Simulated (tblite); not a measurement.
# Frequency calculation of CH₄BO₂

The run: frequency calculation of CH₄BO₂, multiplicity 2. Method and program: GFN2-xTB harmonic vibrations, gas phase (tblite 0.8.0).

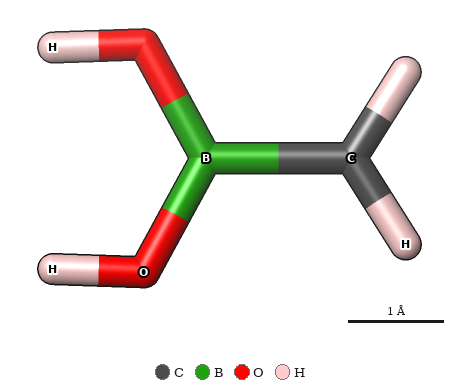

*The input geometry (stick view, seen on its broad side).*

Input file
```
{"job": {"kind": "ir", "xc": "GFN2-xTB", "basis": "xTB"}, "charge": 0, "multiplicity": 2}
C     -0.188436    -0.570501    -0.593735
B     -1.586845     0.039780    -0.674583
O     -2.637293    -0.775415    -0.994344
O     -1.729992     1.376891    -0.424354
H      0.679143     0.016806    -0.354092
H     -0.007917    -1.614287    -0.774388
H     -3.500302    -0.363252    -1.036880
H     -2.616789     1.731423    -0.488598
```

The first line tells a small driver script what to run in tblite; the rest is the geometry in Å.

Launched with:
```bash
OMP_NUM_THREADS=1 python <driver script> task.json out
```

Output
```
mode    cm-1     km/mol
  1     283.5      0.00
  2     299.6      8.19
  3     418.1     21.61
  4     438.7     37.29
  5     485.1      0.02
  6     562.2    338.14
  7     680.9     77.00
  8     787.1     13.90
  9     811.2      2.82
 10     930.0    228.45
 11     961.3     33.86
 12    1222.2    522.28
 13    1282.8    147.38
 14    1396.0     33.39
 15    3122.8      6.49
 16    3164.3     29.76
 17    3618.1      2.19
 18    3620.9      5.57
ZPE 144.058  H(298)-E 159.878  G(298)-E 73.483 kJ/mol  S 289.77 J/(mol K)
```

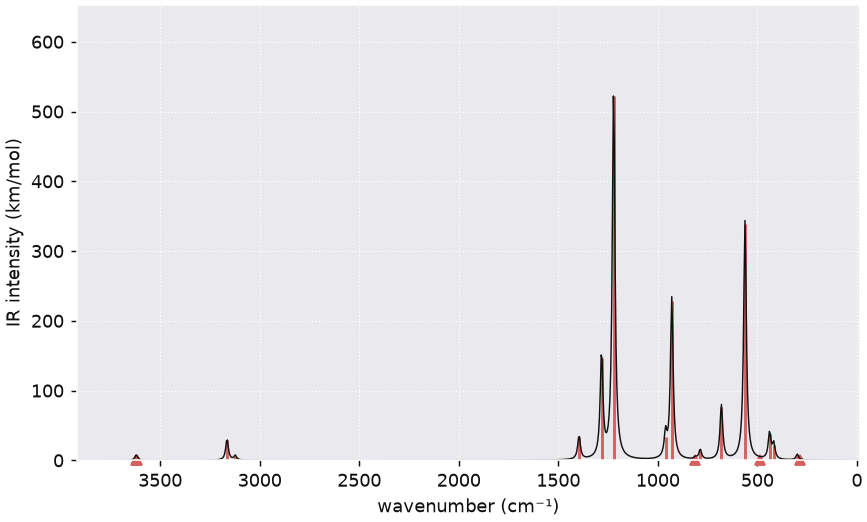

*Harmonic infrared spectrum, unscaled: sticks (degenerate modes added up, dark ones marked on the axis) with a Lorentzian envelope of 16 cm⁻¹ full width, scaled to the tallest stick.*

18 modes from 284 to 3621 cm⁻¹, none imaginary. The strongest line is at 1222 cm⁻¹ (522 km/mol).

Results in brief

- outcome: converged
- total energy: −368.4252 eV
- zero-point energy: 34.4310 kcal/mol
- hardware: 1 CPU thread, shared host
- peak memory: 0.78 GiB

The GFN2-xTB harmonic vibrations run behind this (8 atoms in its input) took 0.3 s (wall time) on one thread of Arm Neoverse N1. The machine was shared with other jobs, which can slow a run.
